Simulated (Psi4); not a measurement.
**revTPSSh/def2-SVP (Cholesky decomposition, core potential, ddCOSMO n-heptane) run of CdCl2 (SMILES [Cl][Cd][Cl])**

Aim: the vertical singlet–triplet gap of CdCl2 at revTPSSh/def2-SVP (Cholesky decomposition, core potential, ddCOSMO n-heptane), from 2 runs. 

The calculation is run with Psi4 1.11.

## Step 1: The system as given

CdCl2: 3 atoms, total charge 0, spin state singlet. SMILES: `[Cl][Cd][Cl]`. Geometry: relaxed at PBE0-D4/def2-TZVP.

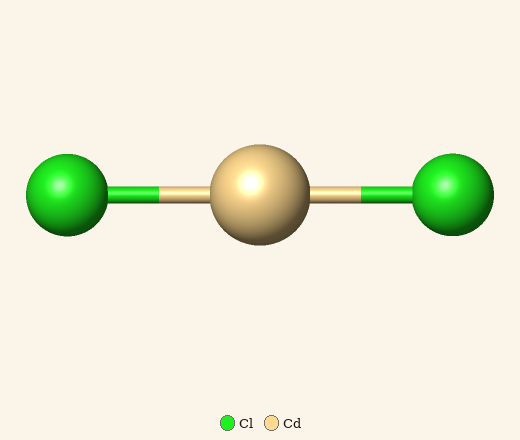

Viewed from a chosen angle; chlorine green, cadmium orange.

## Step 2: A single-point energy at revTPSSh/def2-SVP (Cholesky decomposition, core potential, ddCOSMO n-heptane)

Contents of cdcl2.xyz:

```xyz
3
CdCl2
Cl     1.527900     1.329000     0.973500
Cd    -0.003800    -0.021400    -0.004500
Cl    -1.535000    -1.372500    -0.982300
```

Contents of calc.py:

```python
import psi4

psi4.set_memory('1600 MB')
psi4.set_num_threads(1)
psi4.set_output_file('output.dat', False)

with open('cdcl2.xyz') as f:
    atoms = ''.join(f.readlines()[2:])
molecule = psi4.geometry('0 1\n' + atoms + 'symmetry c1')

psi4.set_options(dict(basis='def2-SVP', scf_type='cd', ddx=True, ddx_model='cosmo', ddx_solvent='heptane', ddx_radii_set='uff'))

energy_value = psi4.energy("revtpssh")
print(f'revtpssh energy: {energy_value:.10f} Eh')
for k, v in sorted(psi4.core.scalar_variables().items()):
    print(f'{k:45s} {v:18.10f}')
```

Run with:

```sh
$ python calc.py
```

output.dat, cut to the lines that bear on the results:

```text
[...]
    !!!  WARNING: ECP capability is in beta. Please check occupations closely.  !!!
[...]
  Running in c1 symmetry.
[...]
  Nuclear repulsion =  192.706338876009568
[...]
  Multiplicity = 1
[...]
  Nalpha       = 27
  Nbeta        = 27
[...]
   @RKS iter   1: -1087.43113982605610   -7.77661e-01   5.61441e-03 ADIIS/DIIS
[...]
   @RKS iter   7: -1087.50923020456162   -4.72460e-09   2.35614e-07 DIIS
[...]
    Orbital Energies [Eh]
    ---------------------
    Doubly Occupied:
       1A   -101.353550     2A   -101.353460     3A     -9.355986
       4A     -9.355932     5A     -7.089484     6A     -7.089482
       7A     -7.083257     8A     -7.083251     9A     -7.083250
[... 5 lines of this table left out ...]
      25A     -0.293489    26A     -0.277642    27A     -0.277611
[...]
  @RKS Final Energy: -1087.50923020456162
   => Energetics <=
    Nuclear Repulsion Energy =            192.7063388760095677
    One-Electron Energy =               -1951.6549507651384374
    Two-Electron Energy =                 736.0583414191833072
    DFT Exchange-Correlation Energy =     -64.5940191300941535
    Empirical Dispersion Energy =           0.0000000000000000
    VV10 Nonlocal Energy =                  0.0000000000000000
    DD Solvation Energy =                 -0.0249406045217527
    Total Energy =                      -1087.5092302045616179
[...]
 Multipole Moments:
 ------------------------------------------------------------------------------------
     Multipole            Electronic (a.u.)      Nuclear  (a.u.)        Total (a.u.)
 ------------------------------------------------------------------------------------
 L = 1.  Multiply by 2.5417464519 to convert [e a0] to [Debye]
 Dipole X            :         -0.0072296            0.0067984           -0.0004312
 Dipole Y            :          0.0095434           -0.0089379            0.0006055
 Dipole Z            :          0.0000000            0.0000000            0.0000000
 Magnitude           :                                                    0.0007433
[...]
```

The script printed:

```text
revtpssh energy: -1087.5092302046 Eh
CURRENT ENERGY                                  -1087.5092302046
CURRENT REFERENCE ENERGY                        -1087.5092302046
DD SOLVATION ENERGY                                -0.0249406045
DFT FUNCTIONAL TOTAL ENERGY                     -1087.4842896000
DFT TOTAL ENERGY                                -1087.4842896000
DFT VV10 ENERGY                                     0.0000000000
DFT XC ENERGY                                     -64.5940191301
GRID ELECTRONS ALPHA                               26.9999955110
GRID ELECTRONS BETA                                26.9999955110
GRID ELECTRONS TOTAL                               53.9999910219
NUCLEAR REPULSION ENERGY                          192.7063388760
ONE-ELECTRON ENERGY                             -1951.6549507651
PCM POLARIZATION ENERGY                             0.0000000000
PE ENERGY                                           0.0000000000
SCF ITERATION ENERGY                            -1087.5092302046
SCF ITERATIONS                                      7.0000000000
SCF TOTAL ENERGY                                -1087.5092302046
TWO-ELECTRON ENERGY                               736.0583414192
XC GRID RADIAL POINTS                              75.0000000000
XC GRID SPHERICAL POINTS                          302.0000000000
XC GRID TOTAL POINTS                            63988.0000000000
```

It took 8.1 s on 1 thread of Intel Xeon at 2.60GHz (Ice Lake), shared host; peak memory 0.46 GiB.

## Step 3: The triplet, same level

Contents of job.in:

```
memory 1600 MB

molecule system {
  0 3
  Cl     2.88731255     2.51144602     1.83964838
  Cd    -0.00718096    -0.04044014    -0.00850377
  Cl    -2.90072960    -2.59364911    -1.85627797
  units bohr
  symmetry c1
}

set {
  basis         def2-SVP
  reference     uks
  scf_type      cd
  ddx           true
  ddx_model     cosmo
  ddx_solvent   heptane
  ddx_radii_set uff
}

e_tot, wfn = energy("revtpssh", return_wfn=True)
print_variables()
```

Run with:

```sh
$ psi4 job.in job.out -n 1
```

job.out, cut to the lines that bear on the results:

```text
[...]
    !!!  WARNING: ECP capability is in beta. Please check occupations closely.  !!!
[...]
  Running in c1 symmetry.
[...]
  Nuclear repulsion =  192.706338903011613
[...]
  Multiplicity = 3
[...]
  Nalpha       = 28
  Nbeta        = 26
[...]
   @UKS iter   2: -1087.29427049643095   -1.34411e-02   2.93577e-03 ADIIS/DIIS
[...]
   @UKS iter   8: -1087.31357879052803   -3.80517e-08   4.76098e-07 DIIS
[...]
   @S^2 Observed:                2.002994944E+00
[...]
  @UKS Final Energy: -1087.31357879052803
[...]
 Multipole Moments:
 ------------------------------------------------------------------------------------
     Multipole            Electronic (a.u.)      Nuclear  (a.u.)        Total (a.u.)
 ------------------------------------------------------------------------------------
 L = 1.  Multiply by 2.5417464519 to convert [e a0] to [Debye]
 Dipole X            :         -0.0059773            0.0067985            0.0008212
 Dipole Y            :          0.0078180           -0.0089379           -0.0011199
 Dipole Z            :         -0.0000373           -0.0000000           -0.0000373
 Magnitude           :                                                    0.0013892
[...]
```

Wall time 11 s (1 thread of Intel Xeon at 2.60GHz (Ice Lake), shared host); peak memory 0.46 GiB.

## Step 4: Results

Level: revTPSSh/def2-SVP (Cholesky decomposition, core potential, ddCOSMO n-heptane).

| quantity | value |
| --- | --- |
| singlet: total energy | -1087.50923 Eh |
| singlet: dipole moment | 0.00 D |
| singlet: HOMO energy | -7.55 eV |
| singlet: LUMO energy | -1.39 eV |
| singlet: HOMO–LUMO gap | 6.16 eV |
| singlet: solvent term in the energy | -65.5 kJ/mol |
| triplet: total energy | -1087.31358 Eh |
| triplet: dipole moment | 0.00 D |
| triplet: HOMO energy (highest over α and β) | -2.77 eV |
| triplet: solvent term in the energy | -13.4 kJ/mol |
| triplet: ⟨S²⟩ | 2.003 |
| vertical energy of the triplet above the singlet | 5.324 eV |

In words: At this shape the triplet lies 5.32 eV (123 kcal/mol) above the singlet.
